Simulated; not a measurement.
```xyz
9

C    -0.5158    0.9504   -0.2526
C    -0.7305   -1.7650   -1.3231
B    -0.5910   -0.4428   -0.8019
Ga   -2.8672   -2.4301   -1.9038
H    -1.4661    1.5029   -0.3263
H    -0.2183    0.8966    0.8114
H     0.2757    1.5171   -0.7751
H    -0.2494   -1.9312   -2.3028
H    -0.5090   -2.5736   -0.6048
```

Geometry: PBE0-D3(BJ)/def2-SVP.

Computed with an electronic-structure code, isolated molecule in a Gaussian basis; Kohn-Sham density functional theory, functional PBE0.

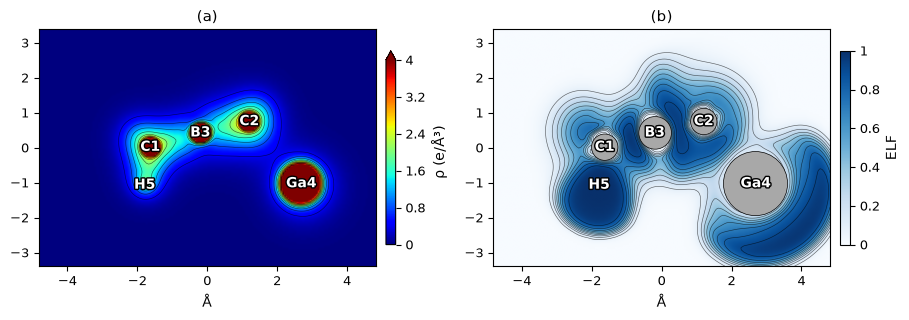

C₂H₅BGa (charge +1). (a) electron density; (b) ELF on the plane of atoms B3, C2 and Ga4. Grey discs cover the atomic cores in the ELF map.

Interpret the plot.

- The plane passes through C, B, Ga and H nuclei.
- C–B (1.43 Å): ρ is about 1.8 e/Å³ halfway; the ELF peaks at about 0.95 between the atoms: a covalent bond.
- C–Ga (2.31 Å): the density is about 0.38 e/Å³ at the midpoint; the ELF peaks at about 0.85 in the valence shell of C, 0.7 Å from its nucleus, and is about 0.45 at the midpoint.
- C–H (1.10 Å): the density is about 1.9 e/Å³ at the midpoint; the ELF climbs to about 1 towards the hydrogen, as it does in any bond to H; a covalent bond by its length.
- C–B (1.50 Å): ρ at the midpoint is about 1.6 e/Å³; the ELF peaks at about 0.95 between the atoms; a covalent bond.

The run behind this (9 atoms in its input) took 8.1 s on 2 threads of Arm Neoverse V1. Launch command: `dft run input.yaml --threads 2 --pin off --max-ram 4350MiB --events-out events.jsonl --progress --plain --runs-dir runs`. The host was shared, and the program was a development build.
